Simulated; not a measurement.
## Single-point calculation, with input and output: ZnSe3

ZnSe3 (8 atoms in the cell), computed with DFT PBE, scalar-relativistic, plane waves, PAW, no spin polarisation.

The structure was made by swapping elements on the sites of another compound; it need not be a known phase. It belongs to a series of runs on one base structure; here: AlF3 type (R-3c, No. 167). Figures and captions count atoms from 1; the log counts them from 0 in places.

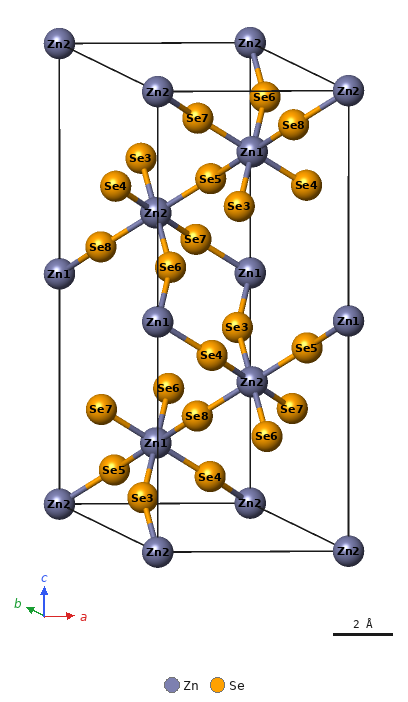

*The structure as given in the input (ball-and-stick view of the cell 3 times as large as that of the calculation, set on its symmetry axes, seen at an oblique angle; atoms are numbered from 1 in the order of the input).*

## Input file
```yaml
crystal:
  lattice:
    - [3.2608680799, 1.8826630636, 5.4876621656]
    - [-3.2608680799, 1.8826630636, 5.4876621656]
    - [0.0, -3.7653261274, 5.4876621656]
  atoms:
    - { symbol: Zn, position: [0.5, 0.5, 0.5] }
    - { symbol: Zn, position: [0.0, 0.0, 0.0] }
    - { symbol: Se, position: [0.1775, 0.3225, 0.75] }
    - { symbol: Se, position: [0.75, 0.1775, 0.3225] }
    - { symbol: Se, position: [0.3225, 0.75, 0.1775] }
    - { symbol: Se, position: [0.8225, 0.6775, 0.25] }
    - { symbol: Se, position: [0.25, 0.8225, 0.6775] }
    - { symbol: Se, position: [0.6775, 0.25, 0.8225] }
basis:
  ecutwfc: 420
kpoints:
  mp_grid: { grid: [3, 3, 3] }
hamiltonian:
  xc: pbe
scf:
  occupations: { method: gaussian, width: 0.1 }
  lower_state_search: "off"
output:
  forces: true
  stress: true
  eigenvalues: true
```

Hardware: 1 thread of Arm Neoverse V2, 24 GiB of memory available, shared host.

Launched with:
```bash
dft run input.yaml --threads 1 --pin off --max-ram 2560MiB --backend cpu --events-out ev --progress --plain --runs-dir out
```

## Output
```
Engine: dft, aarch64-unknown-linux-gnu
Pseudopotentials: kind: paw
Pseudopotential: Zn, paw, valence charge 12, recommended cutoff 420 eV (normal), Zn.paw
Pseudopotential: Se, paw, valence charge 16, recommended cutoff 420 eV (normal), Se.paw
Functional definition: PBE
  parameter kappa = 0.804
  parameter beta = 0.06672455060314922
  exchange = pbe_x(kappa = kappa, mu = beta*pi^2/3)
  correlation = pbe_c(beta = beta)
Crystal: 8 atoms, lattice volume = 202.136 Å³
Basis set: ecut = 420 eV, 3931 PW (Γ), exchange–correlation on 90×90×90 points (8 copies of the dense FFT grid, shifted against one another)
Bands: 72, of which v1, the nominal top of the filled ones, is band 60 counted from 1 (59 counted from 0)
Symmetry: 12 space group operations
Space group: R-3c (ITA 167), of the structure as read, at distance tolerance 5.9e-5 Å
k-points: 6 of 27
Non-local potential: Zn, projectors of the file, l = 0: 2, l = 1: 2, l = 2: 3, l = 3: 1
Non-local potential: Se, projectors of the file, l = 0: 2, l = 1: 2, l = 2: 3, l = 3: 1
PAW form: soft (Blöchl's): semilocal exchange-correlation on the pseudo side does not see the compensation charge
PAW one-centre angular grid: Zn, 590 points (default); XC on 64 Gauss nodes
PAW one-centre angular grid: Se, 590 points (default); XC on 64 Gauss nodes
Initial density: superposition of atomic densities (neutral atoms: chi_scale 0, normalization atom), corrected by the library's trained network
Initial wavefunctions: pseudopotential atomic-orbital guess
Functional: x = pbe(κ = 0.804, μ = 0.2195149727645171), c = pbe(β = 0.06672455060314922)
SCF iter   1: F=—  HF=-39447.567445 eV  |F-HF|=—  |Δ(HF+E_count)|=         —  Δρ=4.56e-3  dr2=3.97e-2  ethr=1.77e-3  ⟨swp⟩=7.3  Hψ=1673  notcnv=0  defer=3
preconditioner: auto → LDOS  [insulator: Δε(μ)=0.101 eV  Ē_g=10.658 eV  σ=0.100 eV  W_gap=0.51  n_scr=58 (ndim 8)  ℏωp=20.2 eV  f_vac=0.145  D(μ)=11.20/eV (n_scr^D=112)  ε∞_Penn≈4.6  β→1.0]
SCF iter   2: F=—  HF=-39447.564602 eV  |F-HF|=—  |Δ(HF+E_count)|=   2.84e-3  Δρ=2.80e-3  dr2=1.13e-2  ethr=3.31e-5  ⟨swp⟩=2.0  Hψ=703  notcnv=0  defer=26
SCF iter   3: F=—  HF=-39447.560722 eV  |F-HF|=—  |Δ(HF+E_count)|=   3.88e-3  Δρ=1.04e-3  dr2=1.13e-3  ethr=9.43e-6  ⟨swp⟩=2.0  Hψ=581  notcnv=0  defer=26
SCF iter   4: F=—  HF=-39447.560140 eV  |F-HF|=—  |Δ(HF+E_count)|=   5.82e-4  Δρ=1.67e-4  dr2=3.90e-5  ethr=9.40e-7  ⟨swp⟩=2.0  Hψ=721  notcnv=0  defer=26
SCF iter   5: F=—  HF=-39447.560215 eV  |F-HF|=—  |Δ(HF+E_count)|=   7.55e-5  Δρ=5.24e-5  dr2=6.48e-6  ethr=3.25e-8  ⟨swp⟩=2.0  Hψ=723  notcnv=0  defer=26
SCF iter   6: F=—  HF=-39447.560216 eV  |F-HF|=—  |Δ(HF+E_count)|=   8.01e-7  Δρ=1.83e-5  dr2=8.09e-7  ethr=5.40e-9  ⟨swp⟩=2.5  Hψ=851  notcnv=0  defer=26
SCF iter   7: F=-39447.560216 eV  HF=-39447.560216 eV  |F-HF|=4.78e-8  |Δ(HF+E_count)|=   1.33e-7  Δρ=6.33e-6  dr2=7.23e-8  ethr=8.33e-11  ⟨swp⟩=10.2  Hψ=2252  notcnv=0
SCF 1 converged in 7 iterations: F = -39447.560216 eV  dr2 = 7.23e-8
  greatest PAW one-centre occupation: 1.000 electrons in one spin orbital (limit 2), on the Se atom at site 6 (counted from 0), in its partial waves of l = 2
SCF converged after 7 iterations
Free energy (F): -39447.560216 eV
Harris-Foulkes:  -39447.560216 eV  (|F-HF|=4.78e-8)
Internal energy: -39447.501029 eV  (E = F + TS)
E sigma→0 (E₀):  -39447.530622 eV
Entropy (-TS):   -0.059187 eV (-7.398 meV/atom)
Fermi energy:    6.417358 eV
--- Per-component energies (eV) ---
  E_band       = -2458.038995
  E_kinetic    = 971.459691
  E_local      = -20315.931436  (includes V_loc(G=0)·N_el)
  E_nonlocal   = -2346.782190
  E_hartree    = 9698.451992
  E_xc         = -898.120555
  E_vxc        = -690.803151  (∫ρ·V_xc dr)
  E_paw        = -15118.952644  (= ΣΔE_a)
  E_vpaw       = 527.125794  (= ΣTr[D̂ρ^β])
  E_aug_tail   = -0.004297  (compensation charges beyond the density's cutoff)
  E_ewald      = -11437.621590
  E_smearing   = -0.059187  (= −TS)
  E_closure    = 0.000000  (closes the sum)
  Σ components = -39447.560216   (vs F -39447.560216, Δ=0.00e0)
--- Forces (eV/Å), atoms counted from 1 ---
  atom   1  Zn     0.00000000    -0.00000000     0.00000000
  atom   2  Zn    -0.00000000    -0.00000000     0.00000000
  atom   3  Se    -0.41612063     0.00000000    -0.00000000
  atom   4  Se     0.20806032    -0.36037104    -0.00000000
  atom   5  Se     0.20806032     0.36037104     0.00000000
  atom   6  Se     0.41612063    -0.00000000     0.00000000
  atom   7  Se    -0.20806032     0.36037104     0.00000000
  atom   8  Se    -0.20806032    -0.36037104    -0.00000000
  max |Σ_I F_I| component: 5.55e-17 eV/Å
--- Stress (GPa, compression-positive) ---
        7.287739      -0.000000       0.000000
       -0.000000       7.287739       0.000000
        0.000000       0.000000       7.282813
  P = ⅓ Tr σ = 7.2861 GPa (72.861 kbar)
--- Band table (eV; the first three rows and the last of 6) ---
  k-point 0: bands = ["-41.2748", "-41.2732", "-41.2732", "-41.2732", "-41.2729", "-41.2729", "-41.2394", "-41.2374", "-41.2372", "-41.2372", "-41.2369", "-41.2369", "-41.2312", "-41.2312", "-41.2311", "-41.2311", "-41.2309", "-41.2294", "-41.1475", "-41.1472", "-41.1472", "-41.1471", "-41.1471", "-41.1468", "-41.1468", "-41.1468", "-41.1467", "-41.1463", "-41.1463", "-41.1454", "-7.9260", "-6.0945", "-6.0752", "-6.0752", "-5.6893", "-5.6893", "-1.5567", "-1.5341", "-1.5341", "-1.1090", "-1.1090", "-1.1055", "-0.9437", "-0.9432", "-0.9432", "-0.4578", "-0.4578", "1.6338", "1.6338", "1.7843", "3.2150", "3.3953", "3.3953", "5.3681", "5.4354", "6.0083", "6.0083", "6.7364", "6.7364", "6.8010", "7.1710", "7.1710", "7.3573", "7.3573", "9.0859", "11.3695", "12.0791", "12.1976", "12.1976", "12.9037", "13.9320", "13.9320"]
  k-point 1: bands = ["-41.2744", "-41.2736", "-41.2731", "-41.2731", "-41.2729", "-41.2729", "-41.2389", "-41.2378", "-41.2372", "-41.2370", "-41.2369", "-41.2368", "-41.2314", "-41.2313", "-41.2312", "-41.2311", "-41.2306", "-41.2298", "-41.1475", "-41.1474", "-41.1471", "-41.1469", "-41.1469", "-41.1469", "-41.1469", "-41.1469", "-41.1466", "-41.1465", "-41.1460", "-41.1456", "-7.5798", "-6.7019", "-6.0054", "-6.0014", "-5.8017", "-5.7968", "-1.3727", "-1.3706", "-1.0732", "-1.0595", "-1.0577", "-0.9832", "-0.9817", "-0.9803", "-0.9034", "-0.8912", "-0.6217", "0.8783", "2.6638", "2.7082", "3.6538", "3.8236", "4.0894", "4.6245", "4.8624", "4.9642", "5.7714", "6.0214", "6.3756", "6.6226", "6.6792", "6.8100", "7.0904", "7.1872", "9.3664", "11.1304", "12.1846", "13.1666", "13.5762", "13.6679", "14.1047", "14.2169"]
  k-point 2: bands = ["-41.2744", "-41.2734", "-41.2732", "-41.2732", "-41.2731", "-41.2729", "-41.2388", "-41.2374", "-41.2373", "-41.2372", "-41.2371", "-41.2365", "-41.2316", "-41.2311", "-41.2311", "-41.2311", "-41.2309", "-41.2298", "-41.1475", "-41.1472", "-41.1472", "-41.1471", "-41.1470", "-41.1469", "-41.1468", "-41.1466", "-41.1465", "-41.1463", "-41.1463", "-41.1457", "-7.5167", "-6.4424", "-6.1625", "-6.1594", "-6.0744", "-5.6455", "-1.5482", "-1.5370", "-1.3496", "-1.1148", "-1.0308", "-1.0302", "-0.9917", "-0.9901", "-0.9421", "-0.4469", "0.1203", "1.9777", "2.0349", "2.5331", "3.1962", "3.9962", "4.1117", "4.3073", "4.8276", "5.1646", "5.4691", "5.7234", "6.2185", "6.3950", "6.4838", "6.4981", "7.2168", "7.2529", "9.9107", "12.2951", "12.6938", "12.8641", "13.1506", "13.5499", "14.0678", "14.5438"]
  k-point 5: bands = ["-41.2739", "-41.2739", "-41.2732", "-41.2731", "-41.2730", "-41.2729", "-41.2382", "-41.2382", "-41.2373", "-41.2370", "-41.2368", "-41.2365", "-41.2317", "-41.2314", "-41.2312", "-41.2310", "-41.2303", "-41.2303", "-41.1473", "-41.1473", "-41.1471", "-41.1471", "-41.1469", "-41.1469", "-41.1469", "-41.1467", "-41.1465", "-41.1464", "-41.1460", "-41.1460", "-7.1007", "-7.0616", "-6.2423", "-6.0686", "-5.8796", "-5.7431", "-1.5449", "-1.3848", "-1.2333", "-1.0609", "-1.0326", "-1.0325", "-0.9906", "-0.9887", "-0.9762", "-0.8811", "0.7295", "1.3108", "2.3681", "3.0521", "3.7698", "3.8148", "4.0112", "4.3286", "4.5010", "5.1329", "5.3597", "5.7289", "5.9625", "6.0418", "6.2931", "6.5145", "6.6951", "7.1198", "10.7872", "11.3772", "12.8297", "13.7901", "13.9742", "14.1726", "14.1916", "14.4538"]
```

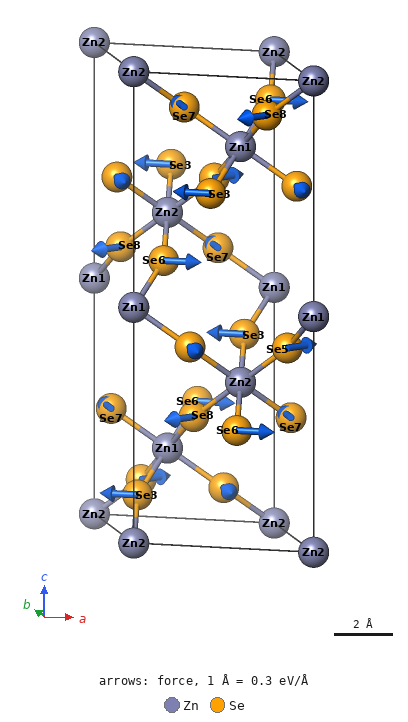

*Forces on the atoms as blue arrows (ball-and-stick view of the cell 3 times as large as that of the calculation, set on its symmetry axes, seen slightly off an axis; atoms are numbered from 1 in the order of the input).*

The largest act on all 6 Se atoms (0.42 eV/Å). The geometry is not a stationary point of this energy.

## Results in brief

- outcome: converged
- space group (tolerance 0.01 Å): R-3c (167)
- electrons treated: 120
- free energy: −39447.5602 eV
- Fermi energy: 6.417 eV
- gap on the k-point mesh: none (metallic)
- pressure: 7.29 GPa
- largest force (length of the vector): 0.416 eV/Å
- wall time: 4.8 s
- peak memory: 0.47 GiB

## Notes

The cell is under a pressure of 7.3 GPa at this level, so it is not at its equilibrium volume.
